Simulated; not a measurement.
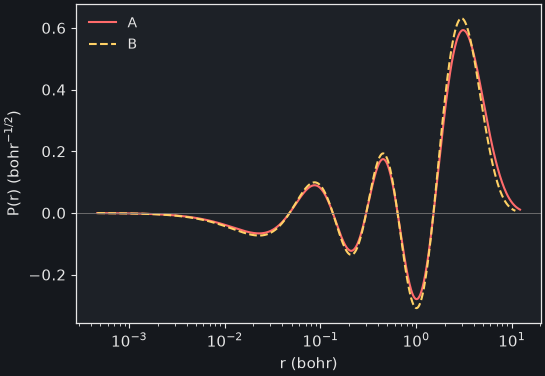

Two charge states of hassium were computed: Hs in [Rn] 5f14 6d3 7s2 7p3; Hs⁺ in [Rn] 5f14 6d3 7s2 7p2. Theory: scalar-relativistic Kohn-Sham, PBE, spin-unpolarised, spherical densities, point nucleus (computed with the in-house radial solver).

The plot shows P(r) = r R(r) of the 7p orbital in both runs (large components where relativistic).

**Which curve belongs to which run?**

A is Hs in [Rn] 5f14 6d3 7s2 7p3 (⟨r⟩ = 3.72 bohr, eigenvalue −3.94 eV); B is Hs⁺ in [Rn] 5f14 6d3 7s2 7p2 (⟨r⟩ = 3.42 bohr, eigenvalue −9.59 eV). Fewer electrons screen less, so the orbital shrinks.

Two timed runs behind this took 0.23 s of wall time each, on one thread (processor not recorded).
